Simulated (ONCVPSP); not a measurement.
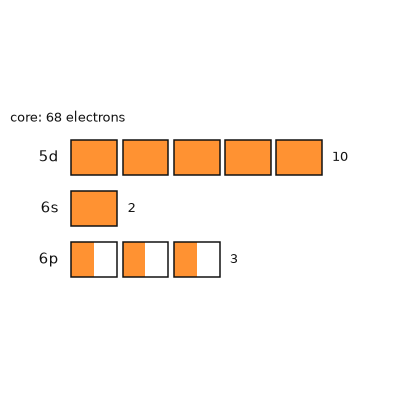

Figure 1. The valence shells of the reference configuration: a box for each of the 2l + 1 orbitals, shaded by the share of the shell that is filled, with the electron count at the right.

**Bi: pseudopotential generation**

System: bismuth (Bi, Z = 83), core [Xe] 4f14, reference valence 5d10 6s2 6p3, valence charge 15.
Method: ONCV potential, PBE, scalar-relativistic, made with ONCVPSP 4.0.1.

The input:
```
# ATOM AND REFERENCE CONFIGURATION
# atsym  z   nc   nv     iexc    psfile
  Bi 83.00   12    3        4      upf
#
#   n    l    f
    1    0    2.00
    2    0    2.00
    2    1    6.00
    3    0    2.00
    3    1    6.00
    3    2   10.00
    4    0    2.00
    4    1    6.00
    4    2   10.00
    4    3   14.00
    5    0    2.00
    5    1    6.00
    5    2   10.00
    6    0    2.00
    6    1    3.00
#
# PSEUDOPOTENTIAL AND OPTIMIZATION
# lmax
    2
#
#   l,   rc,      ep,       ncon, nbas, qcut
    0    1.75    0.00    3    6    3.40
    1    2.00    0.00    4    7    4.10
    2    1.35    0.00    4    7    5.90
#
# LOCAL POTENTIAL
# lloc, lpopt,  rc(5),   dvloc0
    4    4    1.00    1.00
#
# VANDERBILT-KLEINMAN-BYLANDER PROJECTORs
# l, nproj, debl
    0    2    1.10
    1    1    0.50
    2    1    2.90
#
# MODEL CORE CHARGE
# icmod, fcfact, rcfact
    0    0.00    0.00
#
# LOG DERIVATIVE ANALYSIS
# epsh1, epsh2, depsh
   -2.00    5.00    0.02
#
# OUTPUT GRID
# rlmax, drl
    6.00    0.01
#
# TEST CONFIGURATIONS
# ncnf
    4
# nvcnf
#   n    l    f
    3
    5    2   10.00
    6    0    2.00
    6    1    2.00
#
    3
    5    2   10.00
    6    0    2.00
    6    1    1.00
#
    3
    5    2   10.00
    6    0    2.00
    6    1    0.00
#
    3
    5    2   10.00
    6    0    1.00
    6    1    0.00
#
```

Command:
```bash
oncvpsp.x < Bi.dat > Bi.out
```

The program's output (extracts):
```
ONCVPSP  (Optimized Norm-Conservinng Vanderbilt PSeudopotential)
scalar-relativistic version 4.0.1

#   n    l    f        energy (Ha)
    1    0    2.00    -3.3327542E+03
    2    0    2.00    -5.9879428E+02
    2    1    6.00    -5.1208138E+02
    3    0    2.00    -1.4454215E+02
    3    1    6.00    -1.1977608E+02
    3    2   10.00    -9.4941820E+01
    4    0    2.00    -3.3177485E+01
    4    1    6.00    -2.5065335E+01
    4    2   10.00    -1.5804416E+01
    4    3   14.00    -5.6076719E+00
    5    0    2.00    -5.7986858E+00
    5    1    6.00    -3.5227282E+00
    5    2   10.00    -9.9525491E-01
    6    0    2.00    -5.3201880E-01
    6    1    3.00    -1.6798113E-01

Reference configufation results
  iterations    22
  all-electron total energy (Ha)   -2.15307709D+04

Begin loop to  construct optimized pseudo wave functions
and semi-local pseudopoentials for all angular momenta

   Wellstate for l =  0  n =  7
     eigenvalue =   0.5680
     asymptotic potential =   1.0680
     half-point radius =  4.0096

Calculating optimized projector #   1

 for l=   0

    Fraction of norm inside rc  0.295479
    Optimizing pswf for qcut=   3.40 a_B^-1,  ecut=   5.77 Ha
    Residual kinetic energy error=  3.97D-03 Ha
 ERROR pspot:  first pseudo wave function has node,          program will stop
 ERROR pspot: try changing psp parameters for this l
```

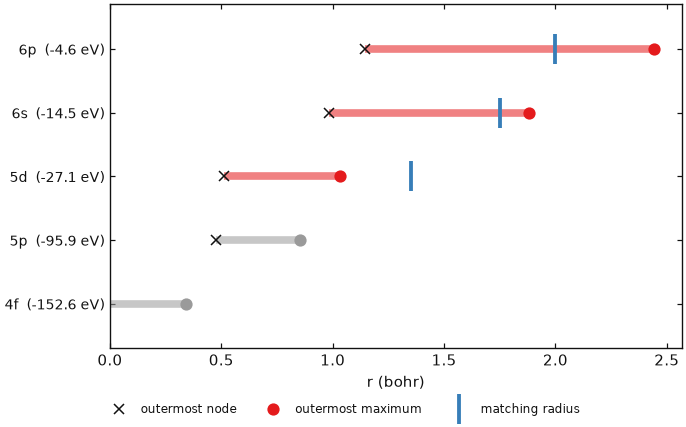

Figure 2. Outer shells of the all-electron reference atom: each bar runs from the outermost node (or the nucleus) to the outermost maximum of u(r); the tick is the radius chosen for the pseudo-wave. Shells without a tick have no pseudo-wave of their own. Levels, nodes and maxima are from ld1.x, scalar-relativistic.

- Radii against the shells: 5d: 1.35 bohr, outside the maximum; 6s: 1.75 bohr, between node and maximum; 6p: 2.00 bohr, between node and maximum.

What the run reported:

```
quantity                      value
 outcome        ended with an error
hardware  1 CPU thread, shared host
```

Diagnosis:

The generator stopped with the message “ERROR pspot: first pseudo wave function has node, program will stop”. In words: the optimised pseudo-wave of the first projector has a node, so the radial equation cannot be inverted for a potential. It was at work on the s channel when it stopped.

Cost: the ONCVPSP run behind this lasted 0.31 s of wall time on one thread (processor not recorded).
